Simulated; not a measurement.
**CH4OSe (SMILES OC[SeH]): density, localisation and related maps**

```xyz
7

O    -1.2226    0.2296   -0.6747
C    -0.1231    0.5021    0.1290
Se    1.5618   -0.3452   -0.4460
H    -1.3540   -0.7219   -0.7119
H    -0.2698    0.2209    1.1749
H     0.0609    1.5735    0.0708
H     1.4082   -1.5271    0.4124
```

Geometry: PBE0-D4/def2-TZVP.

These are results of RKS PBE0-D4/def2-TZVPP, not measurements.

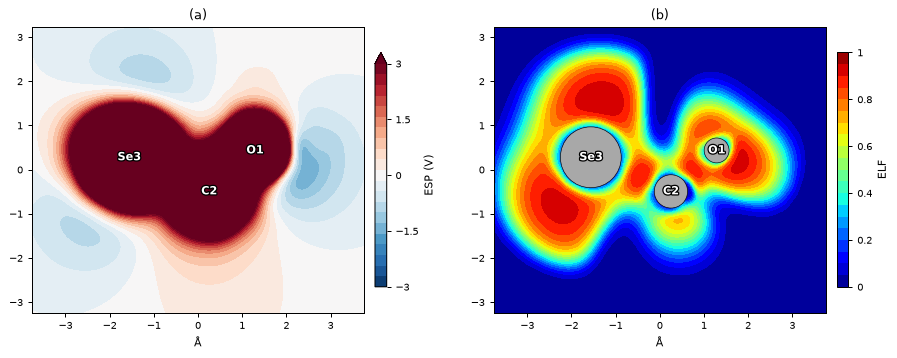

Figure 1. (a) electrostatic potential; (b) ELF on the plane of atoms O1, C2 and Se3. Grey discs cover the atomic cores in the ELF map.

**What do the fields say about this system?**

The plane passes through O, C and Se nuclei. C–O (1.39 Å): the ELF peaks at about 0.90 between the atoms, as expected for a polar covalent bond. C–Se (1.97 Å): the ELF peaks at about 0.90 between the atoms, as expected for localised, covalent bonding. The ELF also peaks beside Se3 and O1, away from the bonds: lone-pair regions. In this plane, outside the dense part of the molecule, the potential is most negative (−1.5 V) near O1.

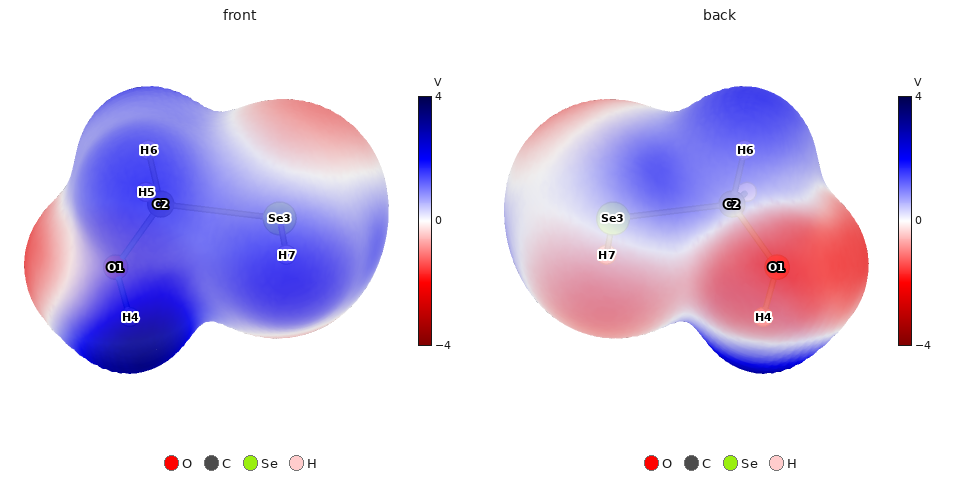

Figure 2. The molecular electrostatic potential painted on the density surface at 0.004 e/bohr³, seen from the front and from behind; the colour scale runs from red (negative) to blue (positive).

**Describe the electrostatic potential map.**

The most negative region (about −1.5 V) lies over O1, the most positive (about +3.3 V) over H4. O1 is a likely acceptor of a hydrogen bond.

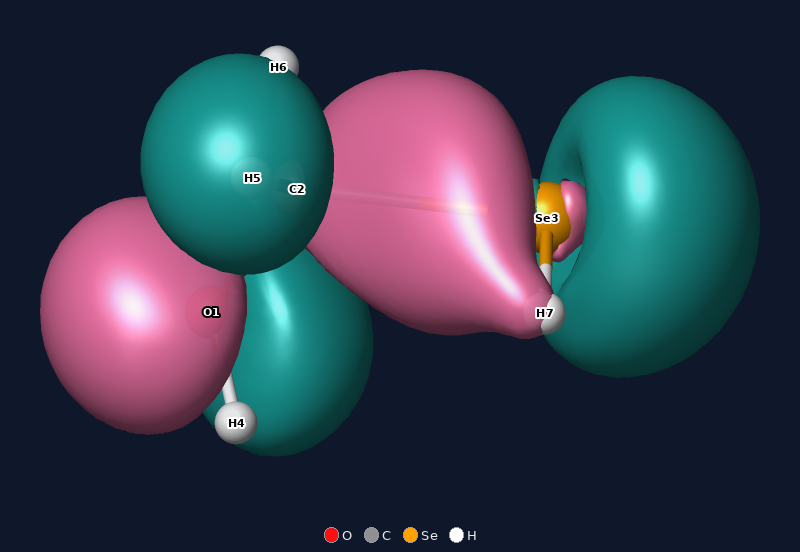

Figure 3. The HOMO−1 at ±0.1 Å⁻³ᐟ² (teal and pink are the two phases), seen at a tilt.

**Where does this orbital lie, and at what energy?**

Its weight (Hirshfeld) is mainly on O1 (about 40 %), Se3 (about 30 %), C2 (about 15 %) and H5 (about 5 %). Its energy is −8.04 eV.

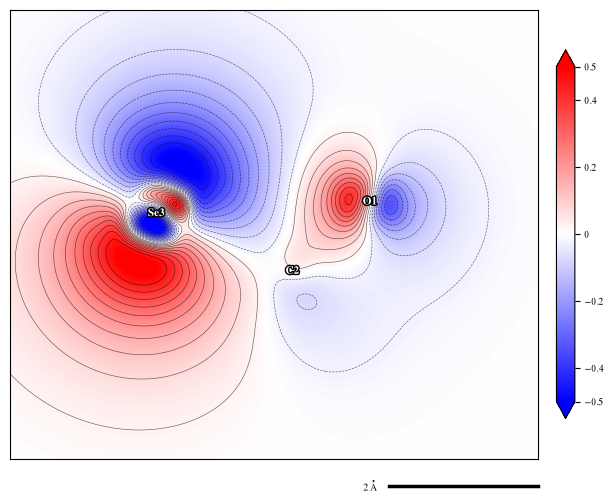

Figure 4. The HOMO on the plane of atoms O1, C2 and Se3 (values in Å⁻³ᐟ²; the overall sign is arbitrary).

**Where does this orbital lie, and at what energy?**

Its weight (Hirshfeld) is mainly on Se3 (about 85 %); largely a lone pair of Se3. Its energy is −6.86 eV.

Cost: a run of the PBE0-D4/def2-TZVPP single point behind this (7 atoms in its input) needed 2.1 s of wall time on 2 threads of Arm Neoverse V2. Command: `dft run in.yaml --threads 2 --pin off --events-out ev --progress --plain --max-ram 4352MiB`. The host was shared, and the program was a development build.
